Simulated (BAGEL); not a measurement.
# CH3BFNO (SMILES NC1(F)BO1): HF/STO-3G (density fitting with qzvpp-jkfit)

Aim: the vertical ionisation energy of CH3BFNO at HF/STO-3G (density fitting with qzvpp-jkfit), from 2 runs. 

Program for the calculation: BAGEL 1.2.2.

4 further runs of the same task are left out: 4 set aside as unsound or not needed.

## (1) Starting point

The species is CH3BFNO (8 atoms), meant as a singlet with charge 0. SMILES: `NC1(F)BO1`. Geometry: relaxed at PBE0-D4/def2-TZVP. This is one conformer, not always the lowest.

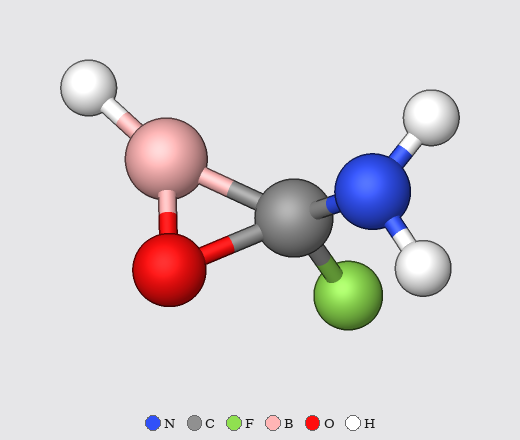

Viewed from a chosen angle; nitrogen blue, carbon grey, fluorine green, boron pink, oxygen red, hydrogen white.

## (2) The energy at HF/STO-3G (density fitting with qzvpp-jkfit)

File input.json:

```json
{ "bagel" : [

{
  "title" : "molecule",
  "basis" : "sto-3g",
  "df_basis" : "qzvpp-jkfit",
  "angstrom" : true,
  "geometry" : [
    { "atom" : "N", "xyz" : [      -0.431000,       1.148400,       0.184600 ] },
    { "atom" : "C", "xyz" : [       0.054100,      -0.061200,      -0.289600 ] },
    { "atom" : "F", "xyz" : [       0.122100,      -0.132700,      -1.658300 ] },
    { "atom" : "B", "xyz" : [       0.337600,      -1.307200,       0.515100 ] },
    { "atom" : "O", "xyz" : [       1.346900,      -0.473000,       0.255300 ] },
    { "atom" : "H", "xyz" : [      -1.439500,       1.170100,       0.211400 ] },
    { "atom" : "H", "xyz" : [      -0.075300,       1.941600,      -0.336200 ] },
    { "atom" : "H", "xyz" : [       0.177200,      -2.343100,       1.061900 ] }
  ]
},

{ "title" : "hf" },

{ "title" : "print", "file" : "orbitals.molden", "orbitals" : true }

]}
```

Started as:

```bash
$ BAGEL_NUM_THREADS=1 BAGEL input.json > input.out
```

Log:

```text
* using 1 threads per process

  ===============================================================
  ===============================================================

  *** Geometry ***

  { "atom" : "N", "xyz" : [     -0.814472,      2.170161,      0.348843 ] },
  { "atom" : "C", "xyz" : [      0.102234,     -0.115651,     -0.547265 ] },
  { "atom" : "F", "xyz" : [      0.230736,     -0.250767,     -3.133733 ] },
  { "atom" : "B", "xyz" : [      0.637972,     -2.470250,      0.973398 ] },
  { "atom" : "O", "xyz" : [      2.545272,     -0.893840,      0.482447 ] },
  { "atom" : "H", "xyz" : [     -2.720261,      2.211169,      0.399488 ] },
  { "atom" : "H", "xyz" : [     -0.142296,      3.669092,     -0.635326 ] },
  { "atom" : "H", "xyz" : [      0.334859,     -4.427817,      2.006700 ] },

  Number of auxiliary basis functions:      435

  Since a DF basis is specified, we compute 2- and 3-index integrals:
    o Being stored without compression. Storage requirement is 0.003 GB

  Number of basis functions:       28
  Number of electrons      :       38

    * METHOD: MOLECULE                             0.13

  *** RHF ***

  === Nuclear Repulsion ===
   167.4112862257

      * DIIS with orbital gradients will be used.

  === RHF iteration (sto-3g) ===
      0       -288.98015011          0.02442521           0.01
      1       -289.09830466          0.01250868           0.01
      2       -289.12339689          0.00193198           0.01
      3       -289.12479090          0.00060013           0.01
      4       -289.12492962          0.00011914           0.01
      5       -289.12493781          0.00003927           0.01
      6       -289.12493873          0.00001329           0.01
      7       -289.12493883          0.00000491           0.01
      8       -289.12493885          0.00000122           0.01
      9       -289.12493885          0.00000035           0.01
     10       -289.12493885          0.00000012           0.01
     11       -289.12493885          0.00000004           0.01
     12       -289.12493885          0.00000001           0.01
     13       -289.12493885          0.00000001           0.01
    * SCF iteration converged.

    * Permanent dipole moment:
           (    0.619638,    -0.023694,     0.014448) a.u.

    * METHOD: HF                                   0.27

    * METHOD: PRINT                                0.00

  ===============================================================
```

It took 0.52 s on 1 thread of Arm Neoverse V1, shared host.

## (3) The doublet cation, same level

File input.json:

```json
{ "bagel": [

{
  "title": "molecule",
  "basis": "sto-3g",
  "df_basis": "qzvpp-jkfit",
  "angstrom": true,
  "geometry": [
    { "atom": "N", "xyz": [      -0.431000,       1.148400,       0.184600 ] },
    { "atom": "C", "xyz": [       0.054100,      -0.061200,      -0.289600 ] },
    { "atom": "F", "xyz": [       0.122100,      -0.132700,      -1.658300 ] },
    { "atom": "B", "xyz": [       0.337600,      -1.307200,       0.515100 ] },
    { "atom": "O", "xyz": [       1.346900,      -0.473000,       0.255300 ] },
    { "atom": "H", "xyz": [      -1.439500,       1.170100,       0.211400 ] },
    { "atom": "H", "xyz": [      -0.075300,       1.941600,      -0.336200 ] },
    { "atom": "H", "xyz": [       0.177200,      -2.343100,       1.061900 ] }
  ]
},

{
  "title": "uhf",
  "charge": 1,
  "nopen": 1
},

{
  "title": "print",
  "file": "orbitals.molden",
  "orbitals": true
}

]}
```

Started as:

```bash
$ BAGEL_NUM_THREADS=1 BAGEL input.json > input.out
```

Log:

```text
* using 1 threads per process

  ===============================================================
  ===============================================================

  *** Geometry ***

  { "atom" : "N", "xyz" : [     -0.814472,      2.170161,      0.348843 ] },
  { "atom" : "C", "xyz" : [      0.102234,     -0.115651,     -0.547265 ] },
  { "atom" : "F", "xyz" : [      0.230736,     -0.250767,     -3.133733 ] },
  { "atom" : "B", "xyz" : [      0.637972,     -2.470250,      0.973398 ] },
  { "atom" : "O", "xyz" : [      2.545272,     -0.893840,      0.482447 ] },
  { "atom" : "H", "xyz" : [     -2.720261,      2.211169,      0.399488 ] },
  { "atom" : "H", "xyz" : [     -0.142296,      3.669092,     -0.635326 ] },
  { "atom" : "H", "xyz" : [      0.334859,     -4.427817,      2.006700 ] },

  Number of auxiliary basis functions:      435

  Since a DF basis is specified, we compute 2- and 3-index integrals:
    o Being stored without compression. Storage requirement is 0.003 GB

  Number of basis functions:       28
  Number of electrons      :       38

    * METHOD: MOLECULE                             0.13

  *** Open-shell HF ***

  === Nuclear Repulsion ===
   167.4112862257

      * DIIS with orbital gradients will be used.

  === UHF iteration (sto-3g) ===
      0       -288.61404466          0.05852713           0.03
      1       -288.77365132          0.03351433           0.03
      2       -288.80953064          0.01769801           0.03
      3       -288.82438802          0.00282134           0.03
      4       -288.82601559          0.00186568           0.03
      5       -288.82744892          0.00119462           0.03
      6       -288.82846514          0.00053356           0.03
      7       -288.82863946          0.00036840           0.03
      8       -288.82874110          0.00021895           0.03
      9       -288.82878118          0.00013981           0.03
     10       -288.82879812          0.00008065           0.03
     11       -288.82880415          0.00004832           0.03
     12       -288.82880596          0.00003458           0.03
     13       -288.82880700          0.00002368           0.03
     14       -288.82880742          0.00001822           0.03
     15       -288.82880772          0.00001493           0.03
     16       -288.82880796          0.00001163           0.03
     17       -288.82880819          0.00000705           0.03
     18       -288.82880824          0.00000409           0.03
     19       -288.82880826          0.00000261           0.03
     20       -288.82880826          0.00000169           0.03
     21       -288.82880826          0.00000119           0.03
     22       -288.82880826          0.00000085           0.03
     23       -288.82880826          0.00000065           0.03
     24       -288.82880826          0.00000049           0.03
     25       -288.82880826          0.00000041           0.03
     26       -288.82880826          0.00000031           0.03
     27       -288.82880826          0.00000021           0.03
     28       -288.82880826          0.00000015           0.03
     29       -288.82880826          0.00000010           0.03
     30       -288.82880826          0.00000005           0.03
     31       -288.82880826          0.00000003           0.03
     32       -288.82880826          0.00000002           0.03
     33       -288.82880826          0.00000002           0.03
     34       -288.82880826          0.00000001           0.03
    * SCF iteration converged.

    * S^2 (UHF) is 0.7729

    * Permanent dipole moment:
           (    0.526290,     0.577512,    -0.435022) a.u.

    * METHOD: UHF                                  1.01

    * METHOD: PRINT                                0.00

  ===============================================================
```

It took 1.3 s on 1 thread of Arm Neoverse V1, shared host.

## (4) What came out

Level: HF/STO-3G (density fitting with qzvpp-jkfit).

| quantity | value |
| --- | --- |
| singlet CH3BFNO: total energy | -289.12494 Eh |
| singlet CH3BFNO: dipole moment | 1.58 D |
| singlet CH3BFNO: HOMO energy | -8.97 eV |
| singlet CH3BFNO: LUMO energy | 7.53 eV |
| singlet CH3BFNO: HOMO–LUMO gap | 16.50 eV |
| doublet cation: total energy | -288.82881 Eh |
| doublet cation: ⟨S²⟩ | 0.773 |
| vertical ionisation energy (to the doublet cation) | 8.058 eV |

**Reading.** The vertical ionisation energy comes to 8.06 eV (186 kcal/mol). −ε(HOMO) before ionisation, 8.97 eV, is 0.91 eV above this ionisation energy. In a minimal basis such a difference can be off by several eV, whatever the method.
